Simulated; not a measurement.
# Run report: LaLu$_{2}$O, single-point calculation

System: LaLu$_{2}$O (4 atoms in the cell).
Method: DFT, PBE, plane waves, PAW, Ueff = 4 eV on La f, no spin polarisation.

The structure was made by a generator, so it may or may not be a known phase. Figures and captions count atoms from 1; the log counts them from 0 in places.

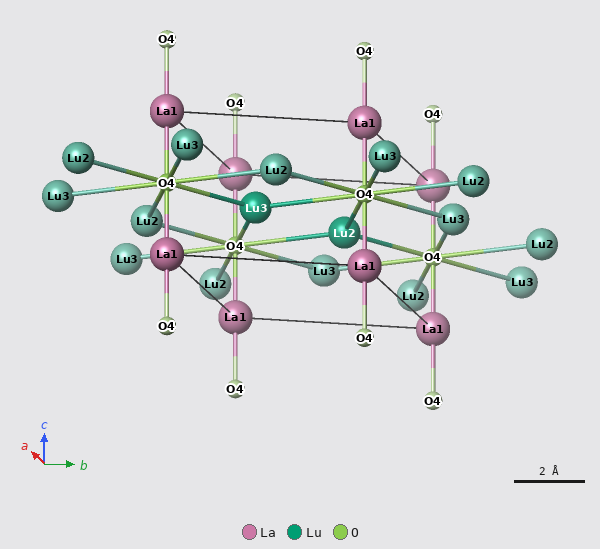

The input geometry (ball-and-stick view of the cell of the calculation, seen at an oblique angle; neighbours outside the cell are drawn fainter; atoms are numbered from 1 in the order of the input).

**Results in brief**

```json
{"quantity": "outcome", "value": "converged"}
{"quantity": "space group (tolerance 0.01 Å)", "value": "P6/mmm (191)"}
{"quantity": "electrons treated", "value": "67"}
{"quantity": "free energy", "value": "−36281.7441 eV"}
{"quantity": "Fermi energy", "value": "9.999 eV"}
{"quantity": "gap on the k-point mesh", "value": "none (metallic)"}
{"quantity": "pressure", "value": "0.88 GPa"}
{"quantity": "largest force (length of the vector)", "value": "under 0.001 eV/Å"}
{"quantity": "hardware", "value": "1 thread of Intel Xeon (Sapphire Rapids), 32 GiB of memory available, shared host"}
{"quantity": "wall time", "value": "44 s"}
{"quantity": "peak memory", "value": "1.2 GiB"}
```

Settings chosen away from the usual ones: accuracy set to medium; hamiltonian.hubbard set to {"sites": [{"species": "La", "l": "f", "u_eff": 4.0}], "double_counting": "fll"}; basis.ecutwfc removed. The cell holds an odd number of electrons but the run has no spin polarisation, so it comes out as a metal.

**Input**
```yaml
crystal:
  lattice:
    - [5.7355093025, 0.0, 0.0]
    - [-2.8677546512, 4.9670967596, 0.0]
    - [0.0, 0.0, 4.3439654533]
  atoms:
    - { symbol: La, position: [0.0, 0.0, 0.0] }
    - { symbol: Lu, position: [0.3333333333, 0.6666666667, 0.5] }
    - { symbol: Lu, position: [0.6666666667, 0.3333333333, 0.5] }
    - { symbol: O, position: [0.0, 0.0, 0.5] }
kpoints:
  mp_grid: { grid: [12, 12, 10] }
hamiltonian:
  xc: pbe
  hubbard: { sites: [{ species: La, l: f, u_eff: 4.0 }], double_counting: fll }
scf:
  occupations: { method: gaussian, width: 0.1 }
output:
  forces: true
  eigenvalues: true
  stress: true
accuracy: medium
```

Run as:
```bash
dft run input.yaml --threads 1 --pin off --max-ram 2560MiB --backend cpu --events-out ev --progress --plain --runs-dir out
```

**What the program printed**
```
La: projections on atomic orbitals take those of the free atom [Kr 4d10] 4f0 5s2 5p6 5d1 6s2, of charge +0.00 (hamiltonian.pseudopotentials.projection_atoms); the dataset's partial waves leave at most 1.9e-5 of an orbital's norm unspanned inside its sphere
Lu: projections on atomic orbitals take those of the free atom [Kr 4d10] 4f14 5s2 5p6 5d1 6s2, of charge +0.00 (hamiltonian.pseudopotentials.projection_atoms); the dataset's partial waves leave at most 5.1e-5 of an orbital's norm unspanned inside its sphere
O: projections on atomic orbitals take those of the free atom [He] 2s2 2p4, of charge +0.00 (hamiltonian.pseudopotentials.projection_atoms); the dataset's partial waves leave at most 1.9e-8 of an orbital's norm unspanned inside its sphere
Engine: dft, x86_64-unknown-linux-gnu
Pseudopotentials: kind: paw
Pseudopotential: La, paw, valence charge 11, recommended cutoff 420 eV (normal), La.paw
Pseudopotential: Lu, paw, valence charge 25, recommended cutoff 420 eV (normal), Lu.paw
Pseudopotential: O, paw, valence charge 6, recommended cutoff 420 eV (normal), O.paw
Functional definition: PBE
  parameter kappa = 0.804
  parameter beta = 0.06672455060314922
  exchange = pbe_x(kappa = kappa, mu = beta*pi^2/3)
  correlation = pbe_c(beta = beta)
Crystal: 4 atoms, lattice volume = 123.754 Å³
Basis set: ecut = 420 eV, 2439 PW (Γ), exchange–correlation on 80×80×60 points (8 copies of the dense FFT grid, shifted against one another)
Bands: 41, of which v1, the nominal top of the filled ones, is band 34 counted from 1 (33 counted from 0)
Symmetry: 24 space group operations
Space group: P6/mmm (ITA 191), of the structure as read, at distance tolerance 5.0e-5 Å
k-points: 114 of 1440
Non-local potential: La, projectors of the file, l = 0: 3, l = 1: 2, l = 2: 2, l = 3: 3
Non-local potential: Lu, projectors of the file, l = 0: 3, l = 1: 2, l = 2: 2, l = 3: 3
Non-local potential: O, projectors of the file, l = 0: 2, l = 1: 2, l = 2: 1
PAW form: soft (Blöchl's): semilocal exchange-correlation on the pseudo side does not see the compensation charge
PAW one-centre angular grid: La, 590 points (default); XC on 64 Gauss nodes
PAW one-centre angular grid: Lu, 590 points (default); XC on 64 Gauss nodes
PAW one-centre angular grid: O, 110 points (default); XC on 64 Gauss nodes
Initial density: superposition of atomic densities (chi_scale 0.1, normalization cell, long waves of neutral atoms under a Hubbard term (reshape's long-wave potential 0.02 eV rms, cloud 2.73 Å wide))
Initial wavefunctions: pseudopotential atomic-orbital guess
Functional: x = pbe(κ = 0.804, μ = 0.2195149727645171), c = pbe(β = 0.06672455060314922)
SCF iter   1: F=—  HF=-36284.501150 eV  |F-HF|=—  |Δ(HF+E_count)|=         —  Δρ=1.27e-1  dr2=2.77e1  ethr=3.10e-3  ⟨swp⟩=9.9  Hψ=21434  notcnv=0
preconditioner: auto → Kerker (q_TF=auto, 2.463 Å⁻¹)  [metal: Δε(μ)=0.003 eV  Ē_g=8.295 eV  σ=0.100 eV  W_gap=0.02  n_scr=26 (ndim 8)  ℏωp=23.4 eV  f_vac=0.000  D(μ)=4.12/eV (n_scr^D=26)]
SCF iter   2: F=—  HF=-36282.979797 eV  |F-HF|=—  |Δ(HF+E_count)|=    1.52e0  Δρ=7.54e-2  dr2=5.55e0  ethr=3.10e-3  ⟨swp⟩=5.8  Hψ=12860  notcnv=0  defer=200
SCF iter   3: F=—  HF=-36281.849581 eV  |F-HF|=—  |Δ(HF+E_count)|=    1.13e0  Δρ=2.26e-2  dr2=5.67e-1  ethr=3.10e-3  ⟨swp⟩=3.9  Hψ=10037  notcnv=0  defer=204
SCF iter   4: F=—  HF=-36281.797068 eV  |F-HF|=—  |Δ(HF+E_count)|=   5.25e-2  Δρ=1.07e-2  dr2=2.34e-1  ethr=8.46e-4  ⟨swp⟩=4.1  Hψ=10588  notcnv=0  defer=202
SCF iter   5: F=—  HF=-36281.787927 eV  |F-HF|=—  |Δ(HF+E_count)|=   9.14e-3  Δρ=7.23e-3  dr2=1.12e-1  ethr=3.49e-4  ⟨swp⟩=3.7  Hψ=9442  notcnv=0  defer=201
SCF iter   6: F=—  HF=-36281.753170 eV  |F-HF|=—  |Δ(HF+E_count)|=   3.48e-2  Δρ=4.66e-3  dr2=4.38e-2  ethr=1.67e-4  ⟨swp⟩=2.8  Hψ=9378  notcnv=0  defer=195
SCF iter   7: F=—  HF=-36281.745369 eV  |F-HF|=—  |Δ(HF+E_count)|=   7.80e-3  Δρ=1.79e-3  dr2=6.82e-3  ethr=6.54e-5  ⟨swp⟩=2.2  Hψ=5707  notcnv=0  defer=194
SCF iter   8: F=—  HF=-36281.744518 eV  |F-HF|=—  |Δ(HF+E_count)|=   8.51e-4  Δρ=8.01e-4  dr2=1.82e-3  ethr=1.02e-5  ⟨swp⟩=2.0  Hψ=8200  notcnv=0  defer=194
SCF iter   9: F=—  HF=-36281.744127 eV  |F-HF|=—  |Δ(HF+E_count)|=   3.91e-4  Δρ=2.39e-4  dr2=1.34e-4  ethr=2.71e-6  ⟨swp⟩=2.0  Hψ=6622  notcnv=0  defer=194
SCF iter  10: F=—  HF=-36281.744104 eV  |F-HF|=—  |Δ(HF+E_count)|=   2.25e-5  Δρ=6.84e-5  dr2=8.96e-6  ethr=2.00e-7  ⟨swp⟩=2.2  Hψ=7933  notcnv=0  defer=194
SCF iter  11: F=—  HF=-36281.744103 eV  |F-HF|=—  |Δ(HF+E_count)|=   1.22e-6  Δρ=1.21e-5  dr2=1.45e-7  ethr=1.34e-8  ⟨swp⟩=2.4  Hψ=8214  notcnv=0  defer=194
SCF iter  12: F=-36281.744103 eV  HF=-36281.744103 eV  |F-HF|=2.50e-8  |Δ(HF+E_count)|=   1.36e-7  Δρ=4.77e-6  dr2=3.24e-8  ethr=1.49e-10  ⟨swp⟩=18.6  Hψ=32488  notcnv=0
SCF 1 converged in 12 iterations: F = -36281.744103 eV  dr2 = 3.24e-8
  greatest PAW one-centre occupation: 0.998 electrons in one spin orbital (limit 2), on the Lu atom at site 2 (counted from 0), in its partial waves of l = 0
```

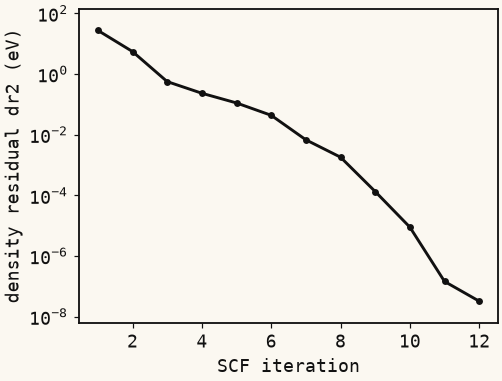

Convergence of the self-consistent field: density residual dr2 against the SCF iteration. The residual falls at every step.

```
SCF converged after 12 iterations
Free energy (F): -36281.744103 eV
Harris-Foulkes:  -36281.744103 eV  (|F-HF|=2.50e-8)
Internal energy: -36281.713365 eV  (E = F + TS)
E sigma→0 (E₀):  -36281.728734 eV
Entropy (-TS):   -0.030738 eV (-7.685 meV/atom)
Fermi energy:    9.999454 eV
--- Per-component energies (eV) ---
  E_band       = -290.360856
  E_kinetic    = 1195.050702
  E_local      = -16413.030074  (includes V_loc(G=0)·N_el)
  E_nonlocal   = 1299.907245
  E_hartree    = 6886.547885
  E_xc         = -644.619975
  E_vxc        = -751.641028  (∫ρ·V_xc dr)
  E_hubbard    = 0.381930  (on-site DFT+U / exact-exchange correction)
  E_vhub       = 0.365692  (the Hubbard potential's part of the band-sum identity)
  E_paw        = -20323.179428  (= ΣΔE_a)
  E_vpaw       = 605.869810  (= ΣTr[D̂ρ^β])
  E_aug_tail   = 0.002448  (compensation charges beyond the density's cutoff)
  E_ewald      = -8282.774097
  E_smearing   = -0.030738  (= −TS)
  E_closure    = 0.000000  (closes the sum)
  Σ components = -36281.744103   (vs F -36281.744103, Δ=0.00e0)
--- Forces (eV/Å), atoms counted from 1 ---
  atom   1  La    -0.00000000     0.00000000     0.00000000
  atom   2  Lu     0.00000000    -0.00000000     0.00000000
  atom   3  Lu     0.00000000     0.00000000     0.00000000
  atom   4  O      0.00000000     0.00000000     0.00000000
  max |Σ_I F_I| component: 2.31e-18 eV/Å
--- Stress (GPa, compression-positive) ---
       -0.055086       0.000000       0.000000
        0.000000      -0.055086       0.000000
        0.000000       0.000000       2.749531
  P = ⅓ Tr σ = 0.8798 GPa (8.798 kbar)
--- Band table (eV; the first three rows and the last of 114) ---
  k-point 0: bands = ["-47.2171", "-47.1915", "-22.4288", "-17.9835", "-17.9835", "-17.8468", "-17.7896", "-17.7328", "-17.7328", "-8.3642", "-6.7970", "-6.1608", "-6.1608", "4.0231", "4.0349", "4.0650", "4.0650", "4.0661", "4.0776", "4.0776", "4.0868", "4.0868", "4.0880", "4.0880", "4.0968", "4.1018", "4.1029", "5.5246", "6.0368", "6.0368", "8.4561", "9.7939", "9.7939", "10.1135", "10.5230", "11.4534", "11.4534", "11.7401", "11.7401", "11.8629", "11.8629"]
  k-point 1: bands = ["-47.2170", "-47.1915", "-22.4234", "-17.9833", "-17.9833", "-17.8486", "-17.7912", "-17.7327", "-17.7327", "-8.7919", "-6.2363", "-6.1554", "-6.1554", "4.0235", "4.0350", "4.0655", "4.0656", "4.0656", "4.0774", "4.0774", "4.0865", "4.0865", "4.0886", "4.0886", "4.0959", "4.1018", "4.1029", "5.6180", "5.9436", "5.9436", "8.1051", "9.7403", "9.7403", "10.0586", "10.6659", "11.3549", "11.3549", "11.8071", "11.8071", "11.9291", "11.9291"]
  k-point 2: bands = ["-47.2169", "-47.1915", "-22.4092", "-17.9826", "-17.9826", "-17.8534", "-17.7954", "-17.7323", "-17.7323", "-9.4449", "-6.1412", "-6.1412", "-5.2046", "4.0244", "4.0351", "4.0638", "4.0672", "4.0672", "4.0770", "4.0770", "4.0863", "4.0863", "4.0897", "4.0897", "4.0938", "4.1019", "4.1029", "5.7170", "5.7170", "5.8904", "7.2115", "9.6041", "9.6041", "9.8289", "11.0905", "11.2202", "11.2202", "11.8855", "11.8855", "12.1538", "12.1538"]
  k-point 113: bands = ["-47.2041", "-47.2041", "-22.3712", "-18.0120", "-17.8579", "-17.8579", "-17.8370", "-17.8370", "-17.7013", "-10.4108", "-6.1129", "-6.1129", "-2.8861", "4.0559", "4.0559", "4.0591", "4.0591", "4.0619", "4.0653", "4.0653", "4.0692", "4.0870", "4.0870", "4.0900", "4.0900", "4.0978", "4.1002", "4.7517", "5.0962", "5.0962", "9.0109", "9.2729", "9.2729", "9.6976", "9.6976", "10.1241", "11.5738", "11.5738", "12.0756", "12.6359", "12.6359"]
Occupation matrices written to [file]
```

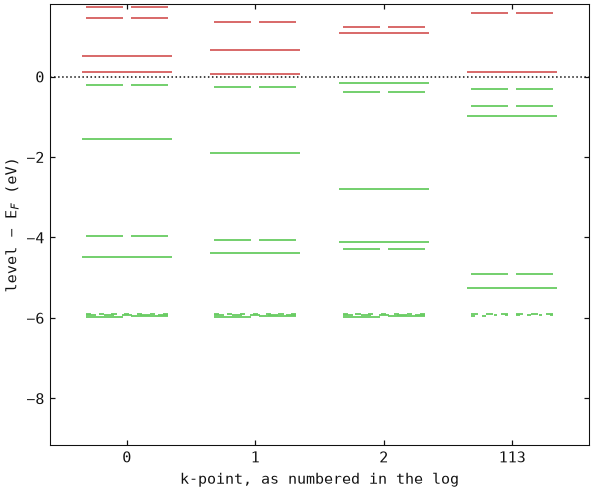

Kohn–Sham levels near the Fermi level (dotted) at the few k-points that the log prints; levels within 0.02 eV of each other stand side by side. The system is metallic on the full mesh.
